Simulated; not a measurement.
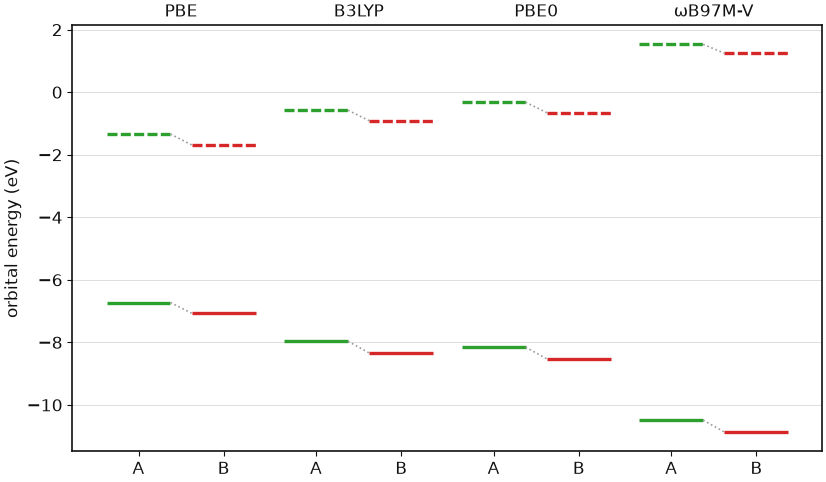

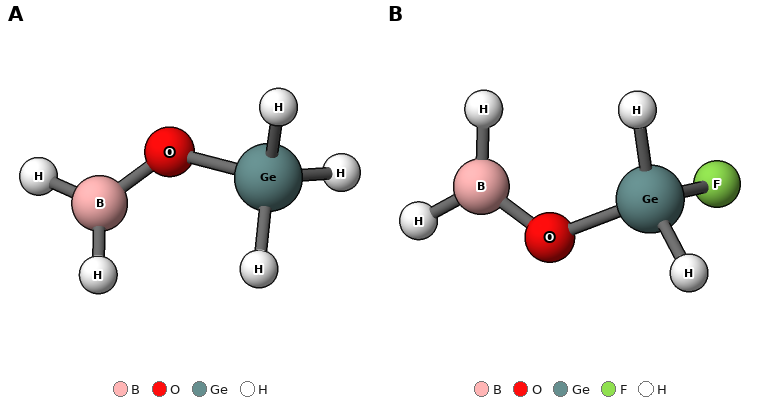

One change: A, BGeH₅O (SMILES B[O][GeH3]), becomes B, BGeH₄OF (SMILES B[O][GeH2][F]). H on Ge is replaced by F. HOMO (solid) and LUMO (dashed) computed in def2-TZVPP at PBE0-D4/def2-TZVP geometries, both minima by their frequencies, gas phase. Empty levels above zero depend strongly on the basis.

What does the change do to HOMO and LUMO?

PBE: the HOMO falls by 0.35 eV, the LUMO falls by 0.35 eV, and the separation goes from 5.39 to 5.38 eV. B3LYP: the HOMO falls by 0.38 eV, the LUMO falls by 0.34 eV, and the separation goes from 7.39 to 7.43 eV. PBE0: the HOMO falls by 0.38 eV, the LUMO falls by 0.34 eV, and the separation goes from 7.83 to 7.87 eV. ωB97M-V: the HOMO falls by 0.38 eV, the LUMO falls by 0.29 eV, and the separation goes from 12.02 to 12.11 eV.

Do the functionals agree on the effect?

They agree on the direction for both levels; the HOMO shift lies between −0.38 and −0.35 eV and the LUMO shift between −0.35 and −0.29 eV, while the separations themselves differ by up to 6.7 eV between functionals.

Note: one conformer of each flexible molecule.
